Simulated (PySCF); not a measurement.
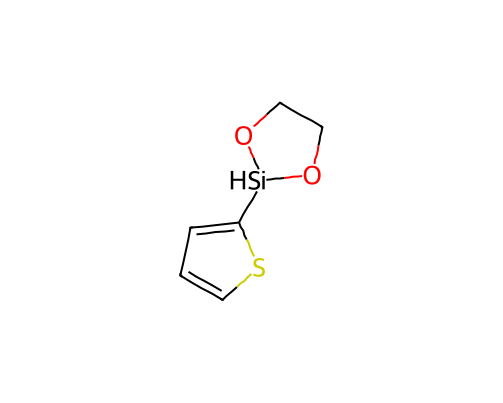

Structural formula above. The geometry was computed by an optimisation with PBE0-D3(BJ)/def2-SVP. No frequency run is at hand to confirm it as a minimum.

What does the molecule look like in three dimensions?

It has 18 atoms: 6 carbon, 8 hydrogen, 2 oxygen, 1 sulfur and 1 silicon (C₆H₈O₂SSi). As SMILES it reads `c1csc([SiH]2OCCO2)c1`. Independent rings (smallest set): 2 of 5 members, 1 of them aromatic. Among its groups: Si–H bond, Si–O bond. The point group is C1. Coordination: 4 C trigonal planar; 1 S bent; 1 Si tetrahedral; 2 O bent; 2 C tetrahedral.

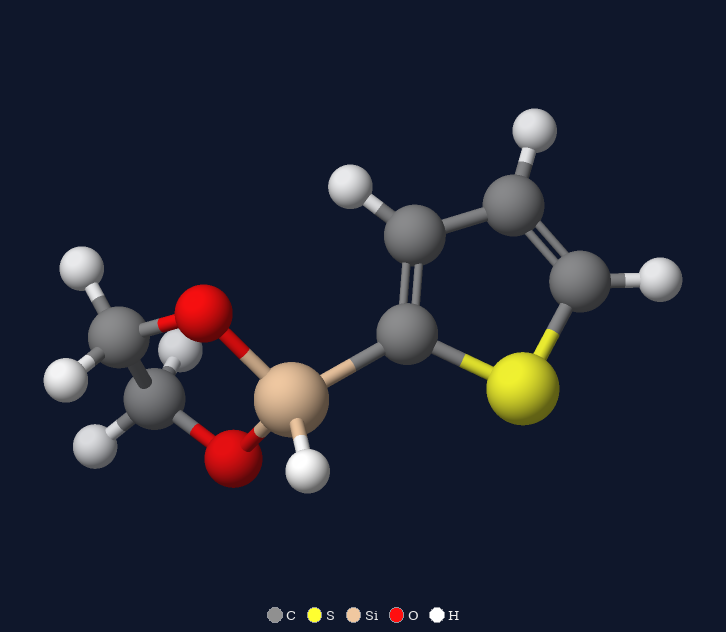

The PBE0-D3(BJ)/def2-SVP geometry optimisation behind this (18 atoms in its input) took 5.1 min (wall time) on one thread of Arm Neoverse V1, with a peak memory of 0.88 GiB. The host was shared with other jobs.
